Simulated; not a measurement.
**triplet C4H9Cl at 6 levels**

Aim: a comparison of 6 runs (UB3LYP/6-31G*, UB3LYP/cc-pVDZ, UBHLYP/cc-pVDZ, UCAM-B3LYP/cc-pVDZ, USVWN5/cc-pVDZ, UCCSD(T)/cc-pVDZ) of triplet C4H9Cl. 

The calculation is run with an electronic-structure code.

43 further runs of the same task are left out: 43 set aside as unsound or not needed. Runs told in other sessions of the task aren't counted.

### 1 Starting point

C4H9Cl has 14 atoms, charge 0, and is taken as a triplet. SMILES of the parent species: `CCC(C)Cl`. The coordinates come from a PBE0-D4/def2-TZVP relaxation. This is one conformer, not always the lowest. That shape belongs to the parent species and isn't relaxed for this state.

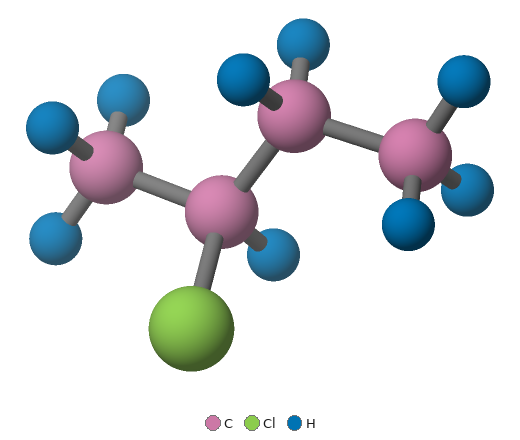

Viewed from a chosen angle; carbon pink, chlorine green, hydrogen blue.

### 2 The energy at UB3LYP/6-31G(d) (spherical functions) (run 1)

The input, run.yaml:

```yaml
crystal:
  periodic: [false, false, false]
  atoms:
    - {symbol: C, position_ang: [-0.898350, 1.693310, 0.352980]}
    - {symbol: C, position_ang: [0.152250, 0.603810, 0.447270]}
    - {symbol: C, position_ang: [-0.121750, -0.611390, -0.415580]}
    - {symbol: C, position_ang: [0.878330, -1.723800, -0.207410]}
    - {symbol: Cl, position_ang: [-0.120760, -0.144680, -2.159400]}
    - {symbol: H, position_ang: [-0.659980, 2.522130, 1.022450]}
    - {symbol: H, position_ang: [-0.965140, 2.086800, -0.662610]}
    - {symbol: H, position_ang: [-1.885540, 1.313510, 0.630810]}
    - {symbol: H, position_ang: [0.222130, 0.245090, 1.481460]}
    - {symbol: H, position_ang: [1.139670, 0.999590, 0.188160]}
    - {symbol: H, position_ang: [-1.136720, -0.973550, -0.235740]}
    - {symbol: H, position_ang: [0.845260, -2.056610, 0.834090]}
    - {symbol: H, position_ang: [1.890510, -1.377260, -0.426300]}
    - {symbol: H, position_ang: [0.660080, -2.576950, -0.850190]}
basis:
  gaussian: {orbitals: 6-31G_st_-spherical.json}
output: {orbitals: {seedname: orbitals}}
magnetization: {spin_polarized: true, initial_magnetization: 2}
accuracy: high
hamiltonian: {xc: {name: B3LYP}}
```

The basis set 6-31G* is read from a file made from the Basis Set Exchange's data (not shown).

On the command line:

```
$ dft run run.yaml --threads 1 --pin off --max-ram 3480MiB --events-out events.jsonl --progress --plain --runs-dir runs
```

Log:

```text
Warning: RAYON_NUM_THREADS=1 ignored (pool sized by the plan → 1); use --threads N
Functional definition: B3LYP
  name "B3LYP"
  parameter a0 = 0.2
  parameter ax = 0.72
  parameter ac = 0.81
  exchange = (1 - a0 - ax)*slater_x + ax*b88_x + a0*exact_x
  correlation = (1 - ac)*vwn_rpa_c + ac*lyp_c
2338 factors; integrals over basis functions are off by at most 5.2e-9 eV
mean field evaluation 1: about -16801.4649 eV, gradient 4.3e1 eV
mean field evaluation 2: about -16785.0192 eV, gradient 6.6e1 eV
mean field evaluation 4: about -16810.6766 eV, gradient 3.3e0 eV
mean field evaluation 8: about -16811.0719 eV, gradient 2.2e-1 eV
mean field evaluation 16: about -16811.0723 eV, gradient 6.9e-3 eV
mean field evaluation 32: about -16811.0545 eV, gradient 5.8e-2 eV
mean field -16811.07239277 eV, -617.7955154800 hartree, gradient 2.9e-8 eV, S^2 2.003479; 4 other end points of the search recorded, 0 dependent functions left out
reference -16811.07243218 eV, -617.7955169284 hartree; 26, 24 occupied and 66, 68 virtual orbitals, 2338 factors
Total energy: -16811.07243218 eV, -617.7955169284 hartree
```

Run time: 31 s. Hardware: 1 thread of Intel Xeon Platinum 8488C (Sapphire Rapids), shared host; peak memory 0.56 GiB.

### 3 A single-point energy at UB3LYP/cc-pVDZ (run 2)

The input, run.yaml:

```yaml
crystal:
  periodic: [false, false, false]
  atoms:
    - symbol: C
      position_ang: [-0.898350, 1.693310, 0.352980]
    - symbol: C
      position_ang: [0.152250, 0.603810, 0.447270]
    - symbol: C
      position_ang: [-0.121750, -0.611390, -0.415580]
    - symbol: C
      position_ang: [0.878330, -1.723800, -0.207410]
    - symbol: Cl
      position_ang: [-0.120760, -0.144680, -2.159400]
    - symbol: H
      position_ang: [-0.659980, 2.522130, 1.022450]
    - symbol: H
      position_ang: [-0.965140, 2.086800, -0.662610]
    - symbol: H
      position_ang: [-1.885540, 1.313510, 0.630810]
    - symbol: H
      position_ang: [0.222130, 0.245090, 1.481460]
    - symbol: H
      position_ang: [1.139670, 0.999590, 0.188160]
    - symbol: H
      position_ang: [-1.136720, -0.973550, -0.235740]
    - symbol: H
      position_ang: [0.845260, -2.056610, 0.834090]
    - symbol: H
      position_ang: [1.890510, -1.377260, -0.426300]
    - symbol: H
      position_ang: [0.660080, -2.576950, -0.850190]
basis:
  gaussian:
    orbitals: cc-pVDZ
accuracy: high
magnetization:
  spin_polarized: true
  initial_magnetization: 2
output: {orbitals: {seedname: orbitals}}
hamiltonian:
  xc: {name: B3LYP}
```

On the command line:

```
$ dft run run.yaml --threads 1 --pin off --max-ram 3480MiB --events-out events.jsonl --progress --plain --runs-dir runs
```

Log:

```text
Warning: RAYON_NUM_THREADS=1 ignored (pool sized by the plan → 1); use --threads N
Functional definition: B3LYP
  name "B3LYP"
  parameter a0 = 0.2
  parameter ax = 0.72
  parameter ac = 0.81
  exchange = (1 - a0 - ax)*slater_x + ax*b88_x + a0*exact_x
  correlation = (1 - ac)*vwn_rpa_c + ac*lyp_c
2977 factors; integrals over basis functions are off by at most 4.0e-9 eV
mean field evaluation 1: about -16799.9237 eV, gradient 4.7e1 eV
mean field evaluation 2: about -16778.9997 eV, gradient 7.5e1 eV
mean field evaluation 4: about -16811.4283 eV, gradient 3.9e0 eV
mean field evaluation 8: about -16811.7993 eV, gradient 2.3e-1 eV
mean field evaluation 16: about -16811.7996 eV, gradient 3.0e-3 eV
mean field evaluation 32: about -16811.7996 eV, gradient 3.6e-5 eV
mean field evaluation 64: about -16811.6235 eV, gradient 1.7e0 eV
mean field -16811.79962134 eV, -617.8222406371 hartree, gradient 4.9e-8 eV, S^2 2.003550; 4 other end points of the search recorded, 0 dependent functions left out
reference -16811.79966865 eV, -617.8222423758 hartree; 26, 24 occupied and 93, 95 virtual orbitals, 2977 factors
Total energy: -16811.79966865 eV, -617.8222423758 hartree
```

Wall time 53 s (1 thread of Intel Xeon Platinum 8488C (Sapphire Rapids), shared host); peak memory 0.76 GiB.

Run 3 isn't shown in full; the table further down has it.

### 4 A single-point energy at UCAM-B3LYP/cc-pVDZ (run 4)

The input, input.yaml:

```yaml
crystal:
  periodic: [false, false, false]
  atoms:
    - {symbol: C, position_ang: [-0.898350, 1.693310, 0.352980]}
    - {symbol: C, position_ang: [0.152250, 0.603810, 0.447270]}
    - {symbol: C, position_ang: [-0.121750, -0.611390, -0.415580]}
    - {symbol: C, position_ang: [0.878330, -1.723800, -0.207410]}
    - {symbol: Cl, position_ang: [-0.120760, -0.144680, -2.159400]}
    - {symbol: H, position_ang: [-0.659980, 2.522130, 1.022450]}
    - {symbol: H, position_ang: [-0.965140, 2.086800, -0.662610]}
    - {symbol: H, position_ang: [-1.885540, 1.313510, 0.630810]}
    - {symbol: H, position_ang: [0.222130, 0.245090, 1.481460]}
    - {symbol: H, position_ang: [1.139670, 0.999590, 0.188160]}
    - {symbol: H, position_ang: [-1.136720, -0.973550, -0.235740]}
    - {symbol: H, position_ang: [0.845260, -2.056610, 0.834090]}
    - {symbol: H, position_ang: [1.890510, -1.377260, -0.426300]}
    - {symbol: H, position_ang: [0.660080, -2.576950, -0.850190]}
basis:
  gaussian:
    orbitals: cc-pVDZ
output:
  orbitals: {seedname: orbitals}
accuracy: high
magnetization:
  spin_polarized: true
  initial_magnetization: 2
hamiltonian:
  xc: {name: CAM-B3LYP}
```

On the command line:

```
$ dft run input.yaml --threads 1 --pin off --max-ram 3480MiB --events-out events.jsonl --progress --plain --runs-dir runs
```

Log (excerpt; [...] marks lines left out):

```text
Warning: RAYON_NUM_THREADS=1 ignored (pool sized by the plan → 1); use --threads N
Functional definition: CAM-B3LYP
  name "CAM-B3LYP"
[...]
2977 factors; integrals over basis functions are off by at most 4.0e-9 eV
538 factors; integrals over basis functions are off by at most 2.1e-9 eV
[...]
mean field -16808.79923279 eV, -617.7119783918 hartree, gradient 2.5e-8 eV, S^2 2.004310; 4 other end points of the search recorded, 0 dependent functions left out
reference -16808.79925582 eV, -617.7119792379 hartree; 26, 24 occupied and 93, 95 virtual orbitals, 2977 factors
Total energy: -16808.79925582 eV, -617.7119792379 hartree
```

Wall time 49 s (1 thread of Intel Xeon Platinum 8488C (Sapphire Rapids), shared host); peak memory 0.87 GiB.

Run 5 isn't shown in full; the table further down has it.

### 5 A single-point energy at UCCSD(T)/cc-pVDZ (run 6)

The input, job.yaml:

```yaml
crystal:
  periodic: [false, false, false]
  atoms:
    - {symbol: C, position_ang: [-0.898350, 1.693310, 0.352980]}
    - {symbol: C, position_ang: [0.152250, 0.603810, 0.447270]}
    - {symbol: C, position_ang: [-0.121750, -0.611390, -0.415580]}
    - {symbol: C, position_ang: [0.878330, -1.723800, -0.207410]}
    - {symbol: Cl, position_ang: [-0.120760, -0.144680, -2.159400]}
    - {symbol: H, position_ang: [-0.659980, 2.522130, 1.022450]}
    - {symbol: H, position_ang: [-0.965140, 2.086800, -0.662610]}
    - {symbol: H, position_ang: [-1.885540, 1.313510, 0.630810]}
    - {symbol: H, position_ang: [0.222130, 0.245090, 1.481460]}
    - {symbol: H, position_ang: [1.139670, 0.999590, 0.188160]}
    - {symbol: H, position_ang: [-1.136720, -0.973550, -0.235740]}
    - {symbol: H, position_ang: [0.845260, -2.056610, 0.834090]}
    - {symbol: H, position_ang: [1.890510, -1.377260, -0.426300]}
    - {symbol: H, position_ang: [0.660080, -2.576950, -0.850190]}
basis:
  gaussian:
    orbitals: cc-pVDZ
magnetization:
  spin_polarized: true
  initial_magnetization: 2
correlation:
  method: ccsd_t
  frozen_orbitals: {C: 1, Cl: 5, H: 0}
accuracy: high
scf:
  omitted_lower_state_checks: [cluster_reference, increment]
```

On the command line:

```
$ dft run job.yaml --threads 1 --pin off --max-ram 3480MiB --events-out events.jsonl --progress --plain --runs-dir runs
```

Log:

```text
Warning: RAYON_NUM_THREADS=1 ignored (pool sized by the plan → 1); use --threads N
[... 14 lines left out ...]
9 core orbitals not correlated: weight in the atoms' cores, before any rotation towards them, 1.000 or more for the frozen orbitals, at most 0.000 for the correlated occupied ones
[... 44 lines left out ...]
Total energy: -16783.31098242 eV, -616.7753024672 hartree
Checks for a lower state left out: cluster_reference, increment
```

Wall time 6.3 min (1 thread of Intel Xeon Platinum 8488C (Sapphire Rapids), shared host); peak memory 2.9 GiB.

### 6 Overview of the runs

| run | level | frozen core orbitals | energy (Eh) | HOMO energy (eV) | ⟨S²⟩ | wall time |
| --- | --- | --- | --- | --- | --- | --- |
| 1 | UB3LYP/6-31G* (spherical functions) | – | -617.795517 | -1.21 | 2.003 | 31 s |
| 2 | UB3LYP/cc-pVDZ | – | -617.822242 | -1.19 | 2.004 | 53 s |
| 3 | UBHLYP/cc-pVDZ | – | -617.697317 | -2.55 | 2.006 | 44 s |
| 4 | UCAM-B3LYP/cc-pVDZ | – | -617.711979 | -2.68 | 2.004 | 49 s |
| 5 | USVWN5/cc-pVDZ | – | -614.812755 | -0.26 | 2.001 | 18 s |
| 6 | UCCSD(T)/cc-pVDZ | 9 | -616.775302 | – | 2.016 | 6.3 min |

### 7 Outcome

| quantity | value |
| --- | --- |
| run 6: total energy | -616.77530 Eh |
| run 6: correlation energy (9 core orbitals frozen) | -795.1 mEh |
| run 6: (T) correction | -22.07 mEh |
| run 6: ⟨S²⟩ of the reference determinant | 2.016 |
| run 6: T1 diagnostic | 0.020 |

In words: Totals of different functionals can't be ranked against each other. All runs together took 9.6 min, the longest 6.3 min.
